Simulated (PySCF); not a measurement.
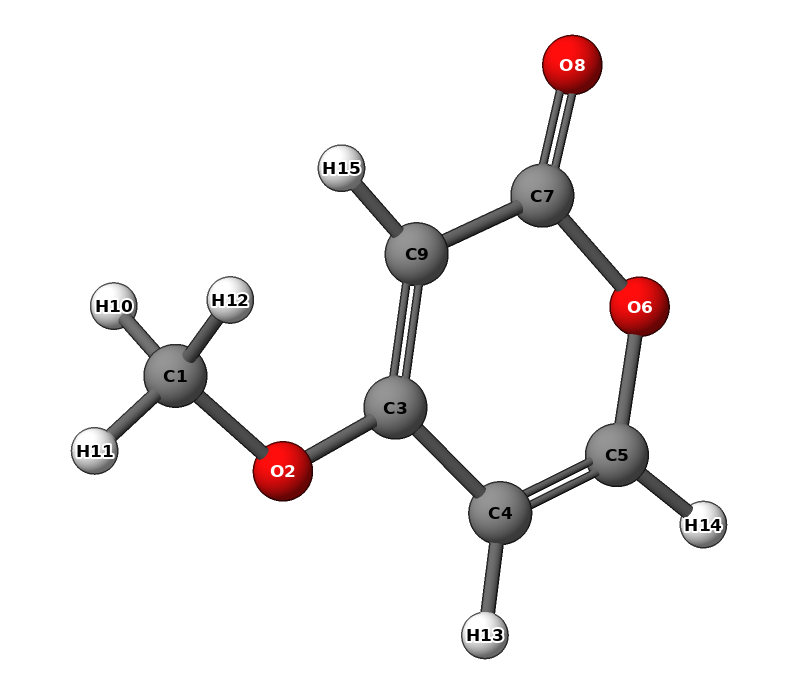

The questions are on isotropic NMR shieldings of the O atoms. The computed structure is the end point of a PBE0-D3(BJ)/def2-SVP optimisation. No frequency run is at hand to confirm it as a minimum. Method: GIAO PBE0/pcSseg-1 NMR shielding, non-relativistic, IEF-PCM acetonitrile (PySCF 2.14.0).

List the isotropic NMR shieldings of the O atoms.

```json
{"atom": "O2", "σ (ppm)": "193.2"}
{"atom": "O6", "σ (ppm)": "34.3"}
{"atom": "O8", "σ (ppm)": "−20.3"}
```

The PBE0/pcSseg-1 NMR shielding run behind this (15 atoms in its input) took 63 s of wall time on one thread (processor not recorded).
